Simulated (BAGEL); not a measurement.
# UHF/3-21G (density fitting with qzvpp-jkfit) run of C3H3O (SMILES O=C1[CH]C1)

What is the vertical doublet–quartet gap of C3H3O at UHF/3-21G (density fitting with qzvpp-jkfit)? 

Program for the calculation: BAGEL 1.2.2.

1 further run of the same task is left out (set aside as unsound or not needed).

**1. The system as given**

C3H3O has 7 atoms, charge 0, and is taken as a doublet. SMILES: `O=C1[CH]C1`. The coordinates come from a GFN2-xTB relaxation.

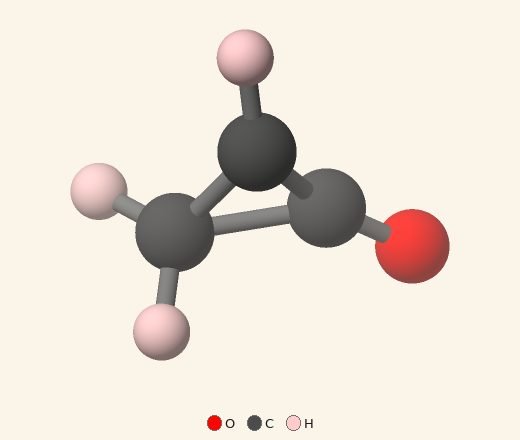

The structure, seen from a chosen angle (oxygen red, carbon dark grey, hydrogen pink).

**2. A single-point energy at UHF/3-21G (density fitting with qzvpp-jkfit)**

Input file input.json:

```json
{ "bagel": [

{
  "title": "molecule",
  "basis": "3-21g",
  "df_basis": "qzvpp-jkfit",
  "angstrom": "true",
  "geometry": [
    { "atom": "O", "xyz": [      -1.162790,      -1.651160,       0.499680 ] },
    { "atom": "C", "xyz": [      -0.314330,      -0.863700,       0.230610 ] },
    { "atom": "C", "xyz": [       0.877080,      -0.265310,       0.045310 ] },
    { "atom": "C", "xyz": [      -0.197300,       0.726570,      -0.057930 ] },
    { "atom": "H", "xyz": [       1.747120,      -0.440160,      -0.547070 ] },
    { "atom": "H", "xyz": [      -0.569260,       1.241580,       0.817650 ] },
    { "atom": "H", "xyz": [      -0.380510,       1.252180,      -0.988240 ] }
  ]
},

{ "title": "uhf", "nopen": 1 },

{ "title": "print", "file": "orbitals.molden", "orbitals": "true" }

]}
```

Run with:

```sh
$ BAGEL_NUM_THREADS=1 BAGEL input.json > input.out
```

The program printed:

```text
* using 1 threads per process

  ===============================================================
  ===============================================================

  *** Geometry ***

  { "atom" : "O", "xyz" : [     -2.197355,     -3.120240,      0.944258 ] },
  { "atom" : "C", "xyz" : [     -0.593998,     -1.632156,      0.435790 ] },
  { "atom" : "C", "xyz" : [      1.657441,     -0.501363,      0.085623 ] },
  { "atom" : "C", "xyz" : [     -0.372843,      1.373018,     -0.109472 ] },
  { "atom" : "H", "xyz" : [      3.301578,     -0.831782,     -1.033812 ] },
  { "atom" : "H", "xyz" : [     -1.075745,      2.346246,      1.545135 ] },
  { "atom" : "H", "xyz" : [     -0.719060,      2.366277,     -1.867503 ] },

  Number of auxiliary basis functions:      356

  Since a DF basis is specified, we compute 2- and 3-index integrals:
    o Being stored without compression. Storage requirement is 0.005 GB

  Number of basis functions:       42
  Number of electrons      :       29

    * METHOD: MOLECULE                             0.07

  *** Open-shell HF ***

  === Nuclear Repulsion ===
   101.9103580305

      * DIIS with orbital gradients will be used.

  === UHF iteration (3-21g) ===
      0       -188.86535242          0.05542174           0.02
      1       -188.92508556          0.04620056           0.02
      2       -188.94827663          0.03778336           0.02
      3       -188.99358426          0.00242580           0.02
      4       -188.99610612          0.00172181           0.02
      5       -188.99785710          0.00134712           0.02
      6       -189.00043754          0.00066862           0.02
      7       -189.00112359          0.00038562           0.02
      8       -189.00139535          0.00027163           0.02
      9       -189.00149280          0.00022608           0.02
     10       -189.00158460          0.00016400           0.02
     11       -189.00163709          0.00010198           0.02
     12       -189.00164982          0.00006971           0.02
     13       -189.00165328          0.00005467           0.02
     14       -189.00165595          0.00004093           0.02
     15       -189.00165849          0.00002706           0.02
     16       -189.00165948          0.00001186           0.02
     17       -189.00165964          0.00000706           0.02
     18       -189.00165971          0.00000515           0.02
     19       -189.00165976          0.00000292           0.02
     20       -189.00165977          0.00000220           0.02
     21       -189.00165978          0.00000173           0.02
     22       -189.00165978          0.00000127           0.02
     23       -189.00165978          0.00000062           0.02
     24       -189.00165978          0.00000030           0.02
     25       -189.00165978          0.00000015           0.02
     26       -189.00165978          0.00000007           0.02
     27       -189.00165978          0.00000005           0.02
     28       -189.00165978          0.00000003           0.02
     29       -189.00165978          0.00000002           0.02
     30       -189.00165978          0.00000002           0.02
     31       -189.00165978          0.00000001           0.02
     32       -189.00165978          0.00000001           0.02
    * SCF iteration converged.

    * S^2 (UHF) is 0.8748

    * Permanent dipole moment:
           (   -0.697976,    -0.575618,     0.420643) a.u.

    * METHOD: UHF                                  0.70

    * METHOD: PRINT                                0.00

  ===============================================================
```

It took 0.93 s on 1 thread of Arm Neoverse V2, shared host; peak memory 0.081 GiB.

**3. The quartet, same level**

Input file calc.json:

```json
{ "bagel" : [

{
  "title" : "molecule",
  "basis" : "3-21g",
  "df_basis" : "qzvpp-jkfit",
  "angstrom" : true,
  "geometry" : [
    { "atom" : "O", "xyz" : [      -1.162790,      -1.651160,       0.499680 ] },
    { "atom" : "C", "xyz" : [      -0.314330,      -0.863700,       0.230610 ] },
    { "atom" : "C", "xyz" : [       0.877080,      -0.265310,       0.045310 ] },
    { "atom" : "C", "xyz" : [      -0.197300,       0.726570,      -0.057930 ] },
    { "atom" : "H", "xyz" : [       1.747120,      -0.440160,      -0.547070 ] },
    { "atom" : "H", "xyz" : [      -0.569260,       1.241580,       0.817650 ] },
    { "atom" : "H", "xyz" : [      -0.380510,       1.252180,      -0.988240 ] }
  ]
},

{
  "title" : "uhf",
  "nopen" : 3
},

{
  "title" : "print",
  "file" : "orbitals.molden",
  "orbitals" : true
}

]}
```

Run with:

```sh
$ BAGEL_NUM_THREADS=1 BAGEL calc.json > calc.out
```

The program printed:

```text
* using 1 threads per process

  ===============================================================
  ===============================================================

  *** Geometry ***

  { "atom" : "O", "xyz" : [     -2.197355,     -3.120240,      0.944258 ] },
  { "atom" : "C", "xyz" : [     -0.593998,     -1.632156,      0.435790 ] },
  { "atom" : "C", "xyz" : [      1.657441,     -0.501363,      0.085623 ] },
  { "atom" : "C", "xyz" : [     -0.372843,      1.373018,     -0.109472 ] },
  { "atom" : "H", "xyz" : [      3.301578,     -0.831782,     -1.033812 ] },
  { "atom" : "H", "xyz" : [     -1.075745,      2.346246,      1.545135 ] },
  { "atom" : "H", "xyz" : [     -0.719060,      2.366277,     -1.867503 ] },

  Number of auxiliary basis functions:      356

  Since a DF basis is specified, we compute 2- and 3-index integrals:
    o Being stored without compression. Storage requirement is 0.005 GB

  Number of basis functions:       42
  Number of electrons      :       29

    * METHOD: MOLECULE                             0.07

  *** Open-shell HF ***

  === Nuclear Repulsion ===
   101.9103580305

      * DIIS with orbital gradients will be used.

  === UHF iteration (3-21g) ===
      0       -188.68413152          0.05149201           0.02
      1       -188.77301305          0.04202889           0.02
      2       -188.80568395          0.03267875           0.02
      3       -188.84441274          0.00393383           0.02
      4       -188.84970300          0.00246940           0.02
      5       -188.85197443          0.00181403           0.02
      6       -188.85381403          0.00106729           0.02
      7       -188.85447205          0.00056491           0.02
      8       -188.85467221          0.00027895           0.02
      9       -188.85473693          0.00015930           0.02
     10       -188.85474684          0.00009262           0.02
     11       -188.85475058          0.00006094           0.02
     12       -188.85475231          0.00005005           0.02
     13       -188.85475396          0.00003612           0.02
     14       -188.85475517          0.00002027           0.02
     15       -188.85475541          0.00001316           0.02
     16       -188.85475551          0.00000837           0.02
     17       -188.85475553          0.00000395           0.02
     18       -188.85475554          0.00000259           0.02
     19       -188.85475554          0.00000156           0.02
     20       -188.85475554          0.00000087           0.02
     21       -188.85475554          0.00000056           0.02
     22       -188.85475554          0.00000045           0.02
     23       -188.85475554          0.00000033           0.02
     24       -188.85475554          0.00000020           0.02
     25       -188.85475554          0.00000015           0.02
     26       -188.85475554          0.00000008           0.02
     27       -188.85475554          0.00000004           0.02
     28       -188.85475554          0.00000002           0.02
     29       -188.85475554          0.00000001           0.02
     30       -188.85475554          0.00000001           0.02
    * SCF iteration converged.

    * S^2 (UHF) is 3.7999

    * Permanent dipole moment:
           (   -0.412465,    -0.700702,     0.296915) a.u.

    * METHOD: UHF                                  0.64

    * METHOD: PRINT                                0.00

  ===============================================================
```

Run time: 0.86 s. Hardware: 1 thread of Arm Neoverse V2, shared host; peak memory 0.081 GiB.

**4. What came out**

At UHF/3-21G (density fitting with qzvpp-jkfit):

```
                                        quantity          value
                           doublet: total energy  -189.00166 Eh
                          doublet: dipole moment         2.54 D
                                   doublet: ⟨S²⟩          0.875
                           quartet: total energy  -188.85476 Eh
                          quartet: dipole moment         2.20 D
                                   quartet: ⟨S²⟩          3.800
vertical energy of the quartet above the doublet       3.997 eV
```

**Reading.** At this shape the quartet lies 4.00 eV (386 kJ/mol) above the doublet. ⟨S²⟩ (doublet) is 0.87 where a pure doublet has 0.75: the reference is spin-contaminated.
